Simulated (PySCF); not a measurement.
# BSiH₅: geometry relaxation

System: BSiH₅ (boranylsilane).
Method: PBE0-D3(BJ)/ma-def2-SVP geometry optimisation, gas phase (PySCF 2.14.0).

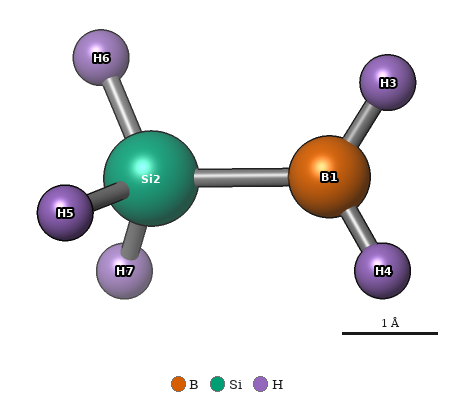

**Figure 1.** The structure as given in the input (ball-and-stick view, seen at a tilt; atoms are numbered from 1 in the order of the input). Bond lengths as drawn: B–H 1.17 Å, B–Si 1.96 Å and H–Si 1.47 Å.

## Summary

| quantity | value |
| --- | --- |
| outcome | converged |
| total energy | −317.014598 hartree |
| dipole moment | 0.40 D |
| point group | C1 |
| hardware | 1 CPU thread, shared host |
| wall time | 2.9 s |
| peak memory | 0.29 GiB |

## Input
```
{"job": {"xc": "PBE0", "basis": "ma-def2-SVP", "d3": "d3bj", "grid": 1, "kind": "geom"}, "charge": 0, "multiplicity": 1}
B      1.192493    -0.112468    -0.005788
Si    -0.752989     0.087693    -0.019000
H      1.914917     0.808131     0.006793
H      1.693306    -1.170637    -0.000331
H     -1.363061    -0.339440     1.252531
H     -1.257600     1.453063    -0.232153
H     -1.420399    -0.716533    -1.056207
```

The first line tells a small driver script what to run in PySCF; the rest is the geometry in Å.

Launch command:
```bash
OMP_NUM_THREADS=1 python <driver script> task.json out
```

## Log
```
step   0  E = -317.01060032  max force = 0.017737
step   1  E = -317.01454517  max force = 0.001318
step   2  E = -317.01459321  max force = 0.000342
step   3  E = -317.01459750  max force = 0.000082
optimisation converged
```

## Trajectory as extended XYZ (Å, eV, eV/Å), 4 frames, from step=0 to step=3
```
7
Properties=species:S:1:pos:R:3:forces:R:3 step=0 energy=-8626.29782
B     1.1925   -0.1125   -0.0058   -0.0665  -0.0008   0.0158
Si   -0.7530    0.0877   -0.0190   -0.7703   0.2423  -0.1075
H     1.9149    0.8081    0.0068    0.5871   0.7894   0.0154
H     1.6933   -1.1706   -0.0003    0.3658  -0.9121   0.0077
H    -1.3631   -0.3394    1.2525   -0.0280  -0.2513   0.5363
H    -1.2576    1.4531   -0.2321   -0.0140   0.5483  -0.0670
H    -1.4204   -0.7165   -1.0562   -0.0741  -0.4159  -0.4008
7
Properties=species:S:1:pos:R:3:forces:R:3 step=1 energy=-8626.40516
B     1.1923   -0.1060   -0.0049    0.0445   0.0374  -0.0203
Si   -0.8109    0.1080   -0.0341    0.0451  -0.0678   0.0201
H     1.9455    0.8391    0.0186    0.0015  -0.0029   0.0121
H     1.6895   -1.2080    0.0077   -0.0323  -0.0129   0.0053
H    -1.3244   -0.3735    1.2958   -0.0095   0.0332  -0.0556
H    -1.2723    1.5157   -0.2422   -0.0332  -0.0290   0.0028
H    -1.4116   -0.7675   -1.0949   -0.0161   0.0419   0.0356
7
Properties=species:S:1:pos:R:3:forces:R:3 step=2 energy=-8626.40647
B     1.1993   -0.1008   -0.0071    0.0176   0.0020   0.0019
Si   -0.8050    0.1051   -0.0352   -0.0129  -0.0006  -0.0037
H     1.9545    0.8423    0.0242   -0.0034  -0.0074   0.0034
H     1.6880   -1.2072    0.0059   -0.0136   0.0071  -0.0028
H    -1.3250   -0.3695    1.2916    0.0080   0.0023  -0.0019
H    -1.2860    1.5057   -0.2445   -0.0010  -0.0032   0.0000
H    -1.4177   -0.7676   -1.0886    0.0054  -0.0002   0.0031
7
Properties=species:S:1:pos:R:3:forces:R:3 step=3 energy=-8626.40659
B     1.1997   -0.0987   -0.0072   -0.0037   0.0027   0.0000
Si   -0.8050    0.1056   -0.0365    0.0010   0.0001  -0.0042
H     1.9563    0.8425    0.0294    0.0020  -0.0016   0.0035
H     1.6841   -1.2065    0.0029   -0.0021   0.0003  -0.0024
H    -1.3199   -0.3669    1.2926    0.0020  -0.0003   0.0036
H    -1.2911    1.5037   -0.2484   -0.0002   0.0022  -0.0008
H    -1.4160   -0.7718   -1.0864    0.0010  -0.0035   0.0003
```

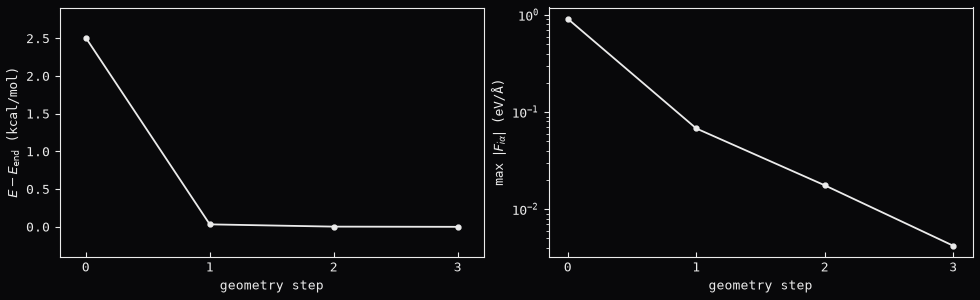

**Figure 2.** Progress of the relaxation, step by step (steps are counted from 0).

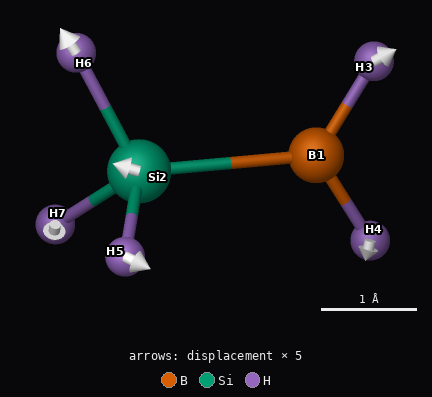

**Figure 3.** The starting structure with the displacements as white arrows, magnified 5 times (ball-and-stick view, seen at a tilt). The two geometries are laid on each other by the best rigid fit. Over 3 geometry steps the energy falls by 2.51 kcal/mol. Largest force component: 0.91 eV/Å at the start, 0.0042 eV/Å at the end. The largest move after the best rigid fit is that of H6, 0.065 Å. Largest moves by element: H 0.065 Å, Si 0.059 Å, B 0.011 Å. Distances before and after: B1–Si2 1.956 → 2.015 Å, B1–H3 1.170 → 1.208 Å, Si2–H5 1.474 → 1.502 Å. Among the angles that change: B1–Si2–H5 112.1° → 107.2°, H6–Si2–H7 104.4° → 108.4°, H5–Si2–H6 104.6° → 107.9°. (Atoms are counted from 1 in the order of the input.)

Hardware used: one thread of Arm Neoverse V2. The machine was shared with other jobs.
